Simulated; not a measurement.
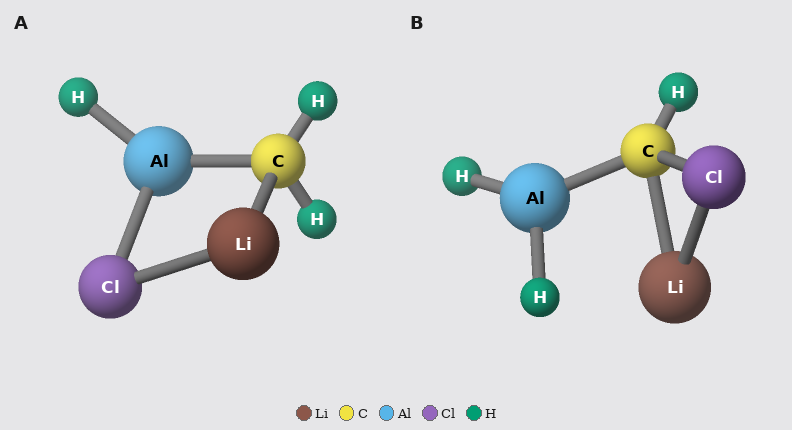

2 stationary structures of one formula. Geometries: PBE-D4/def2-SVP. Electronic energies: PBE-D4/def2-SVP, without zero-point energy. No frequency run is at hand to confirm each as a minimum. Each is one conformer, not always the lowest.

Which structure is the most stable?

Answer. A is lowest (C1); B lies 2.338 eV above it (C1).

Run times: two timed runs behind this (inputs of 7 atoms) took 14 s of wall time each, on 2 threads of Arm Neoverse V2. The hosts were shared with other jobs. The program was a development build.
